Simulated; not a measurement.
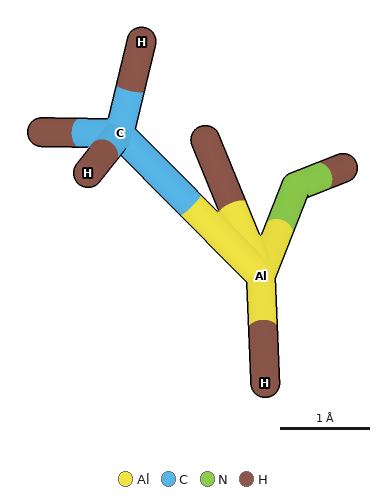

The input geometry (stick view, seen at a tilt). Sticks mark near contacts. Bond lengths as drawn: Al–C 2.29 Å, Al–H 1.56 to 1.76 Å, Al–N 1.71 Å, C–H 1.09 Å and H–N 1.01 Å.

Run report: CH6AlN, geometry relaxation

CH6AlN, computed with UKS PBE/def2-SVP.

The input holds or restrains some coordinates. It belongs to a series of runs on one base structure; here: pulled along the bonds that form and break, towards end A.

**The input**
```yaml
crystal:
  periodic: [false, false, false]
  atoms:
    - { symbol: Al, position_ang: [-1.1427, -0.1172, -0.5929] }
    - { symbol: C, position_ang: [0.4824, 0.4763, 0.909] }
    - { symbol: "N", position_ang: [0.14, -0.9438, -1.3545] }
    - { symbol: H, position_ang: [0.5695, -0.3198, -0.2424] }
    - { symbol: H, position_ang: [-2.5776, 0.4244, -0.329] }
    - { symbol: H, position_ang: [1.0064, -0.2479, 1.5332] }
    - { symbol: H, position_ang: [1.2012, 1.2328, 0.5918] }
    - { symbol: H, position_ang: [-0.199, 0.996, 1.5897] }
    - { symbol: H, position_ang: [0.5199, -1.5008, -2.1049] }
magnetization:
  spin_polarized: true
basis:
  gaussian: { orbitals: def2-SVP }
hamiltonian:
  xc: pbe
relax:
  f_tol: 0.15
  max_steps: 25
  restrain:
    - { distance: [3, 1], at: 2.37, k: 30.0 }
    - { distance: [0, 1], at: 1.97, k: 30.0 }
    - { distance: [3, 2], at: 1.02, k: 30.0 }
output:
  orbitals: {}
```

Run on 2 threads of Arm Neoverse V2, 24 GiB of memory available, shared host.

Command:
```bash
dft run input.yaml --threads 2 --pin off --max-ram 3072MiB --backend cpu --events-out ev --progress --plain --runs-dir out
```

**What the program printed**
```
The last accepted step is kept in [file] (removed where the run ends without a failure and the disk answers)
Engine: dft, aarch64-unknown-linux-gnu
Functional definition: PBE
  parameter kappa = 0.804
  parameter beta = 0.06672455060314922
  exchange = pbe_x(kappa = kappa, mu = beta*pi^2/3)
  correlation = pbe_c(beta = beta)
871 factors; their error is unknown
mean field evaluation 1: about -9191.8104 eV, gradient 5.9e1 eV
mean field evaluation 2: about -9086.4567 eV, gradient 1.2e2 eV
mean field evaluation 4: about -9206.6420 eV, gradient 2.0e1 eV
mean field evaluation 8: about -9208.4637 eV, gradient 1.5e-1 eV
mean field evaluation 16: about -9208.4288 eV, gradient 1.9e-4 eV
mean field -9208.42883756 eV, -338.4035180830 hartree, gradient 5.3e-6 eV, S^2 0.000000; 0 other end points of the search recorded, 0 dependent functions left out
the calculation of the forces begins
reference -9208.42887564 eV, -338.4035194823 hartree; 16, 16 occupied and 60, 60 virtual orbitals, 871 factors
relax step   1: F+E_penalty+E_count = -9208.42883756 eV  Δ(F+E_penalty+E_count) = +0.000e0 eV  max|allowed force component| = 1.239e0 eV/Å  E_restraint = 17.17624370 eV  max|allowed force component, restraints' pulls added| = 3.314e1 eV/Å  Δτ_max = 0.0000 Å  (31 SCF iters, accepted)
  distance H 3 - C 1 = 1.4025 Å
  distance Al 0 - C 1 = 2.2910 Å
  distance H 3 - N 2 = 1.3456 Å
these checks for a lower state are left out or cut short: starts, cluster_reference, orbital_swaps, neighbouring_geometries, increment
871 factors; their error is unknown
mean field -9208.94893108 eV, -338.4226311673 hartree, gradient 8.8e-6 eV, S^2 0.000000; 0 other end points of the search recorded, 0 dependent functions left out
the calculation of the forces begins
reference -9208.94896867 eV, -338.4226325489 hartree; 16, 16 occupied and 60, 60 virtual orbitals, 871 factors
relax step   2: F+E_penalty+E_count = -9208.94893108 eV  Δ(F+E_penalty+E_count) = -5.201e-1 eV  max|allowed force component| = 2.087e0 eV/Å  E_restraint = 8.37356519 eV  max|allowed force component, restraints' pulls added| = 2.206e1 eV/Å  Δτ_max = 0.1948 Å  (36 SCF iters, accepted)
  distance H 3 - C 1 = 1.6847 Å
  distance Al 0 - C 1 = 2.2346 Å
  distance H 3 - N 2 = 1.1563 Å
these checks for a lower state are left out or cut short: starts, cluster_reference, orbital_swaps, neighbouring_geometries, increment
871 factors; their error is unknown
mean field evaluation 32: about -9209.4308 eV, gradient 1.7e-3 eV
mean field -9209.43081023 eV, -338.4403398995 hartree, gradient 1.8e-5 eV, S^2 0.000000; 0 other end points of the search recorded, 0 dependent functions left out
the calculation of the forces begins
reference -9209.43084772 eV, -338.4403412773 hartree; 16, 16 occupied and 60, 60 virtual orbitals, 871 factors
relax step   3: F+E_penalty+E_count = -9209.43081023 eV  Δ(F+E_penalty+E_count) = -4.819e-1 eV  max|allowed force component| = 3.328e0 eV/Å  E_restraint = 3.21687882 eV  max|allowed force component, restraints' pulls added| = 9.442e0 eV/Å  Δτ_max = 0.1949 Å  (29 SCF iters, accepted)
  distance H 3 - C 1 = 1.9494 Å
  distance Al 0 - C 1 = 2.1629 Å
  distance H 3 - N 2 = 1.0020 Å
these checks for a lower state are left out or cut short: starts, cluster_reference, orbital_swaps, neighbouring_geometries, increment
871 factors; their error is unknown
mean field -9210.13670459 eV, -338.4662810387 hartree, gradient 5.4e-6 eV, S^2 0.000000; 0 other end points of the search recorded, 0 dependent functions left out
the calculation of the forces begins
reference -9210.13674191 eV, -338.4662824103 hartree; 16, 16 occupied and 60, 60 virtual orbitals, 871 factors
relax step   4: F+E_penalty+E_count = -9210.13670459 eV  Δ(F+E_penalty+E_count) = -7.059e-1 eV  max|allowed force component| = 2.538e0 eV/Å  E_restraint = 0.70305553 eV  max|allowed force component, restraints' pulls added| = 4.051e0 eV/Å  Δτ_max = 0.1949 Å  (29 SCF iters, accepted)
  distance H 3 - C 1 = 2.1755 Å
  distance Al 0 - C 1 = 2.0616 Å
  distance H 3 - N 2 = 0.9948 Å
these checks for a lower state are left out or cut short: starts, cluster_reference, orbital_swaps, neighbouring_geometries, increment
871 factors; their error is unknown
mean field -9210.64696362 eV, -338.4850327122 hartree, gradient 2.2e-5 eV, S^2 0.000000; 0 other end points of the search recorded, 0 dependent functions left out
the calculation of the forces begins
reference -9210.64700094 eV, -338.4850340837 hartree; 16, 16 occupied and 60, 60 virtual orbitals, 871 factors
relax step   5: F+E_penalty+E_count = -9210.64696362 eV  Δ(F+E_penalty+E_count) = -5.103e-1 eV  max|allowed force component| = 8.371e-1 eV/Å  E_restraint = 0.01758348 eV  max|allowed force component, restraints' pulls added| = 1.745e0 eV/Å  Δτ_max = 0.1927 Å  (28 SCF iters, accepted)
  distance H 3 - C 1 = 2.3483 Å
  distance Al 0 - C 1 = 1.9772 Å
  distance H 3 - N 2 = 1.0455 Å
these checks for a lower state are left out or cut short: starts, cluster_reference, orbital_swaps, neighbouring_geometries, increment
871 factors; their error is unknown
mean field -9210.87322754 eV, -338.4933477580 hartree, gradient 1.6e-5 eV, S^2 0.000000; 0 other end points of the search recorded, 0 dependent functions left out
the calculation of the forces begins
reference -9210.87326481 eV, -338.4933491277 hartree; 16, 16 occupied and 60, 60 virtual orbitals, 871 factors
relax step   6: F+E_penalty+E_count = -9210.87322754 eV  Δ(F+E_penalty+E_count) = -2.263e-1 eV  max|allowed force component| = 4.831e-1 eV/Å  E_restraint = 0.00327939 eV  max|allowed force component, restraints' pulls added| = 6.340e-1 eV/Å  Δτ_max = 0.2000 Å  (33 SCF iters, accepted)
  distance H 3 - C 1 = 2.3777 Å
  distance Al 0 - C 1 = 1.9731 Å
  distance H 3 - N 2 = 1.0323 Å
these checks for a lower state are left out or cut short: starts, cluster_reference, orbital_swaps, neighbouring_geometries, increment
871 factors; their error is unknown
mean field -9210.88281811 eV, -338.4937002049 hartree, gradient 1.3e-5 eV, S^2 0.000000; 0 other end points of the search recorded, 0 dependent functions left out
the calculation of the forces begins
reference -9210.88285544 eV, -338.4937015768 hartree; 16, 16 occupied and 60, 60 virtual orbitals, 871 factors
relax step   7: F+E_penalty+E_count = -9210.88281811 eV  Δ(F+E_penalty+E_count) = -9.591e-3 eV  max|allowed force component| = 1.136e0 eV/Å  E_restraint = 0.01511919 eV  max|allowed force component, restraints' pulls added| = 1.192e0 eV/Å  Δτ_max = 0.1951 Å  (28 SCF iters, rejected (line search))
  distance H 3 - C 1 = 2.3888 Å
  distance Al 0 - C 1 = 1.9736 Å
  distance H 3 - N 2 = 1.0453 Å
these checks for a lower state are left out or cut short: starts, cluster_reference, orbital_swaps, neighbouring_geometries, increment
871 factors; their error is unknown
mean field evaluation 64: about -9210.9122 eV, gradient 2.9e0 eV
mean field -9210.92494969 eV, -338.4952485119 hartree, gradient 2.2e-5 eV, S^2 0.000000; 0 other end points of the search recorded, 0 dependent functions left out
the calculation of the forces begins
reference -9210.92498694 eV, -338.4952498807 hartree; 16, 16 occupied and 60, 60 virtual orbitals, 871 factors
relax step   8: F+E_penalty+E_count = -9210.92494969 eV  Δ(F+E_penalty+E_count) = -5.172e-2 eV  max|allowed force component| = 5.142e-1 eV/Å  E_restraint = 0.00864568 eV  max|allowed force component, restraints' pulls added| = 1.315e-1 eV/Å  Δτ_max = 0.0973 Å  (28 SCF iters, accepted)
  distance H 3 - C 1 = 2.3929 Å
  distance Al 0 - C 1 = 1.9699 Å
  distance H 3 - N 2 = 1.0272 Å
```

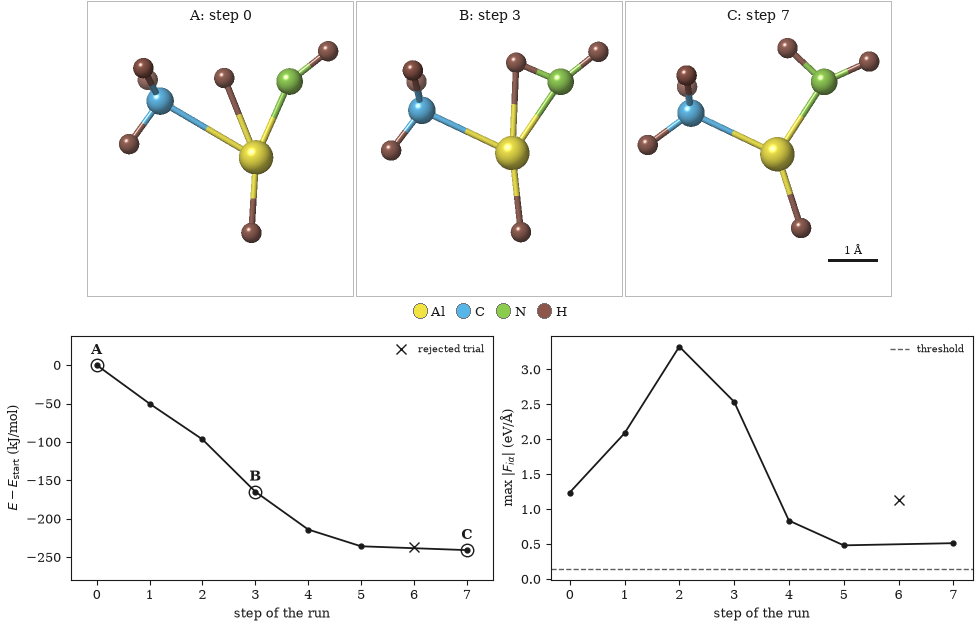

Frames of the restrained relaxation (ball-and-stick view, seen on its broad side) above the curves, on which the letters mark them (the first geometry is step 0 here and step 1 in the log).

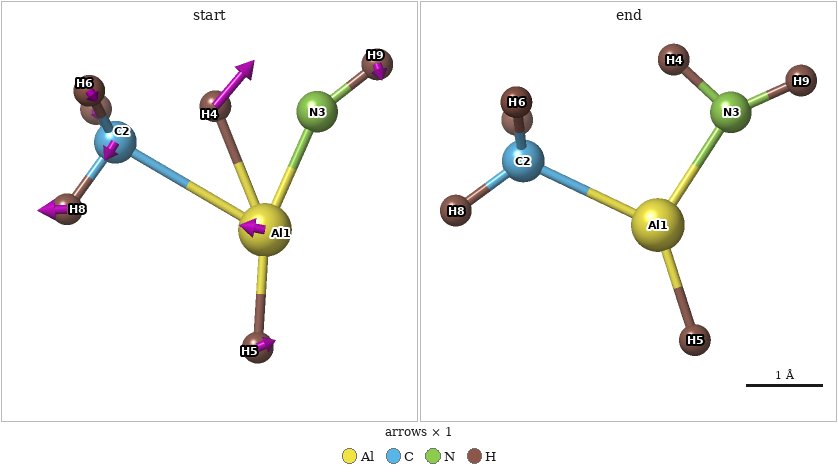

Before (left) and after (right) the restrained relaxation, at one scale (ball-and-stick view, seen on its broad side). The pink arrows give the displacements, at true length. H4 moves most after the best rigid fit: 0.81 Å. By element the largest moves are H 0.81 Å, Al 0.35 Å, C 0.29 Å, N 0.08 Å. Among the contacts that change: Al1–H4 1.759 → 2.195 Å, Al1–C2 2.291 → 1.970 Å, N3–H4 1.346 → 1.027 Å, Al1–N3 1.705 → 1.772 Å. New bonds form: N3–H4 (1.35 → 1.03 Å). Among the angles that change: N3–Al1–H5 159.7° → 129.3°, Al1–C2–H8 95.1° → 117.8°, C2–Al1–H5 116.9° → 133.3°. After 7 geometry steps the energy has fallen by 240.8 kJ/mol. Largest force component: 1.2 eV/Å at the start, 0.51 eV/Å at the end. The line search rejected the trial step at point 6 (counted from 0) and went back. (Atoms are counted from 1 in the order of the input.)

```
871 factors; their error is unknown
mean field -9210.92494969 eV, -338.4952485119 hartree, gradient 2.2e-5 eV, S^2 0.000000; 1 other end points of the search recorded, 0 dependent functions left out
the calculation of the forces begins
reference -9210.92498694 eV, -338.4952498807 hartree; 16, 16 occupied and 60, 60 virtual orbitals, 871 factors
Total energy: -9210.92498694 eV, -338.4952498807 hartree
Atom 0 at    -0.991205     0.025451    -0.307550 Å, force     0.075003     0.068186     0.064079 eV/Å
Atom 1 at     0.293671     0.623025     1.060789 Å, force    -0.194324     0.355901     0.512440 eV/Å
Atom 2 at     0.152270    -0.885154    -1.309653 Å, force    -0.048520    -0.137304    -0.148036 eV/Å
Atom 3 at     1.014309    -0.737607    -0.770991 Å, force     0.322816    -0.437374    -0.514192 eV/Å
Atom 4 at    -2.548732     0.288040    -0.536178 Å, force    -0.007957    -0.034407    -0.010967 eV/Å
Atom 5 at     0.836919    -0.261129     1.463266 Å, force    -0.079724     0.024234     0.011942 eV/Å
Atom 6 at     1.064215     1.265644     0.580780 Å, force    -0.046565     0.044304     0.010615 eV/Å
Atom 7 at    -0.101995     1.184605     1.929705 Å, force     0.025321     0.041113     0.054556 eV/Å
Atom 8 at     0.280648    -1.502875    -2.110167 Å, force    -0.046050     0.075346     0.019563 eV/Å
Dipole moment:     0.174828    -0.110668    -0.058199 e Å
```

**Trajectory as extended XYZ (Å, eV, eV/Å), 8 frames, from step=1 to step=8**
```
9
Properties=species:S:1:pos:R:3:forces:R:3 step=1 energy=-9208.42884
Al   -1.1427   -0.1172   -0.5929    0.5465   0.3868   0.8328
C     0.4824    0.4763    0.9090   -0.9251   0.0991  -0.3813
N     0.1400   -0.9438   -1.3545    0.1577   0.3863   0.6257
H     0.5695   -0.3198   -0.2424    0.3780  -0.9461  -1.2395
H    -2.5776    0.4244   -0.3290   -0.5485   0.1373  -0.0039
H     1.0064   -0.2479    1.5332    0.2635  -0.5131   0.3319
H     1.2012    1.2328    0.5918    0.4103   0.4518  -0.2214
H    -0.1990    0.9960    1.5897   -0.5102   0.2908   0.3985
H     0.5199   -1.5008   -2.1049    0.2277  -0.2929  -0.3429
9
Properties=species:S:1:pos:R:3:forces:R:3 step=2 energy=-9208.94893
Al   -1.0904   -0.0919   -0.5351   -0.4033   1.1461   1.6058
C     0.4363    0.5320    0.9727    0.5336  -1.4168  -2.0761
N     0.1501   -0.9401   -1.3452    0.0732   0.3114   0.5001
H     0.5835   -0.4308   -0.4019    1.4718  -1.6590  -1.9519
H    -2.5773    0.4251   -0.3278   -0.2033  -0.0869  -0.2119
H     1.0011   -0.2453    1.5356   -0.3041  -0.0496  -0.0450
H     1.1985    1.2381    0.5941   -0.1130   0.2552  -0.0637
H    -0.2197    1.0146    1.6143   -1.4709   1.5166   2.0869
H     0.5181   -1.5018   -2.1068    0.4161  -0.0170   0.1557
9
Properties=species:S:1:pos:R:3:forces:R:3 step=3 energy=-9209.43081
Al   -1.0471   -0.0569   -0.4662   -0.4840   1.1652   1.5934
C     0.3887    0.5782    1.0215    2.1446  -2.5785  -3.3277
N     0.1512   -0.9395   -1.3434   -1.6654  -0.6971  -1.7117
H     0.6260   -0.5440   -0.5547    3.1453  -0.5783   0.3349
H    -2.5780    0.4230   -0.3314    0.0609  -0.1918  -0.2688
H     0.9914   -0.2418    1.5303   -0.8185   0.4220  -0.2098
H     1.1914    1.2386    0.5943   -0.6314   0.1282   0.1892
H    -0.2437    1.0426    1.6529   -2.1059   2.2939   3.1852
H     0.5202   -1.5001   -2.1033    0.3543   0.0365   0.2153
9
Properties=species:S:1:pos:R:3:forces:R:3 step=4 energy=-9210.13671
Al   -0.9873   -0.0175   -0.3850   -0.2948   0.4436   0.5561
C     0.3476    0.6130    1.0540    1.5592  -1.9060  -2.2294
N     0.1224   -0.9627   -1.3895   -2.1131   0.6022   0.1300
H     0.7375   -0.6530   -0.6716    2.5385  -0.4312   0.3459
H    -2.5664    0.4163   -0.3372    0.4123  -0.2330  -0.1938
H     0.9634   -0.2271    1.5236   -0.9240   0.5316  -0.0857
H     1.1684    1.2422    0.6015   -0.7621   0.2089   0.3220
H    -0.2837    1.0980    1.7306   -0.8035   1.3997   1.9755
H     0.4981   -1.5092   -2.1262    0.3874  -0.6157  -0.8205
9
Properties=species:S:1:pos:R:3:forces:R:3 step=5 energy=-9210.64696
Al   -0.9592    0.0151   -0.3257   -0.1693  -0.1220  -0.2614
C     0.3128    0.6257    1.0594    0.7627  -0.6739  -0.6038
N     0.0843   -0.9582   -1.4022    0.7207   0.1817   0.5513
H     0.8800   -0.7511   -0.7564    0.1716  -0.5452  -0.7692
H    -2.5361    0.4012   -0.3482    0.2836  -0.1557  -0.1273
H     0.9137   -0.2081    1.5245   -0.6214   0.2481   0.0283
H     1.1263    1.2594    0.6166   -0.5365   0.2375   0.2083
H    -0.2829    1.1451    1.8013    0.0426   0.5944   0.8371
H     0.4613   -1.5289   -2.1692   -0.6539   0.2352   0.1367
9
Properties=species:S:1:pos:R:3:forces:R:3 step=6 energy=-9210.87323
Al   -1.0050    0.0031   -0.3114    0.0390   0.3292   0.2284
C     0.2804    0.6136    1.0555    0.0273   0.0996   0.2779
N     0.1571   -0.8572   -1.3269    0.3253  -0.3320  -0.1656
H     1.0233   -0.6853   -0.7923    0.0900  -0.3895  -0.4831
H    -2.5555    0.3522   -0.5055    0.0382  -0.1520  -0.0556
H     0.8559   -0.2711    1.4225   -0.2406   0.1002   0.0997
H     1.0549    1.2547    0.5750   -0.1740   0.1382   0.0393
H    -0.1268    1.1536    1.9261    0.0652   0.1199   0.2027
H     0.3159   -1.5637   -2.0429   -0.1704   0.0863  -0.1437
9
Properties=species:S:1:pos:R:3:forces:R:3 step=7 energy=-9210.88282 accepted=F
Al   -0.9855    0.0253   -0.3120    0.1426   0.0977   0.0927
C     0.2957    0.6298    1.0621   -0.3646   0.5607   0.6506
N     0.1656   -0.8614   -1.3312    0.3213  -0.3987  -0.0639
H     0.9875   -0.8445   -0.6856   -0.0894  -0.4580  -1.1363
H    -2.5360    0.2492   -0.5500   -0.1537   0.0388  -0.0375
H     0.8233   -0.2533    1.4811    0.1724   0.0186  -0.1230
H     1.0254    1.3035    0.5605    0.1313  -0.2020  -0.0037
H    -0.0438    1.2041    1.9497   -0.1998  -0.0337  -0.0465
H     0.2679   -1.4526   -2.1746    0.0398   0.3766   0.6675
9
Properties=species:S:1:pos:R:3:forces:R:3 step=8 energy=-9210.92495
Al   -0.9912    0.0255   -0.3075    0.0750   0.0682   0.0641
C     0.2937    0.6230    1.0608   -0.1943   0.3559   0.5124
N     0.1523   -0.8852   -1.3097   -0.0485  -0.1373  -0.1480
H     1.0143   -0.7376   -0.7710    0.3228  -0.4374  -0.5142
H    -2.5487    0.2880   -0.5362   -0.0080  -0.0344  -0.0110
H     0.8369   -0.2611    1.4633   -0.0797   0.0242   0.0119
H     1.0642    1.2656    0.5808   -0.0466   0.0443   0.0106
H    -0.1020    1.1846    1.9297    0.0253   0.0411   0.0546
H     0.2806   -1.5029   -2.1102   -0.0461   0.0753   0.0196
```

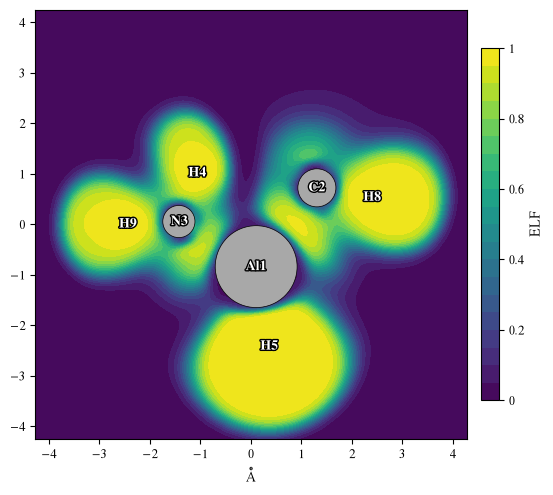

ELF on the plane of atoms C2, Al1 and N3. Grey discs, where drawn, cover atomic cores. Al–N (1.77 Å): the ELF peaks at about 0.90 in the valence shell of N, 0.7 Å from its nucleus, and is about 0.55 at the midpoint. C–Al (1.97 Å): the ELF peaks at about 0.95 between the atoms, which marks a polar covalent bond. Al–H (1.60 Å): the ELF climbs to about 1 towards the hydrogen.

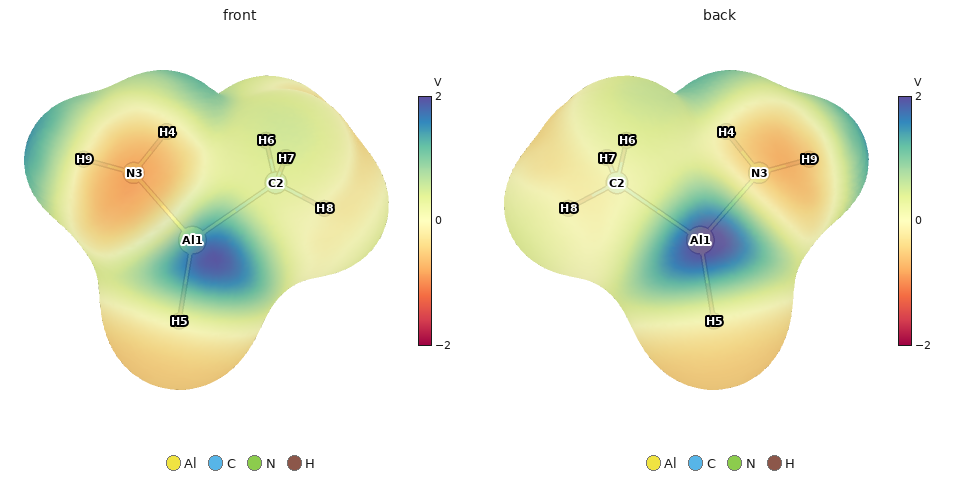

The electrostatic potential painted on the density surface at 0.002 e/bohr³, seen at a tilt and from behind; red is negative and blue positive. A positive charge is drawn to the negative regions and a negative charge to the positive ones.

**Results in brief**

- outcome: converged under the restraints of the input
- total energy: −9210.9250 eV
- mean-field energy: −9210.9250 eV
- largest force (length of the vector) at the end, held atoms and coordinates included: 0.748 eV/Å
- wall time: 13 s (CPU time 25 s)
- peak memory: 0.16 GiB
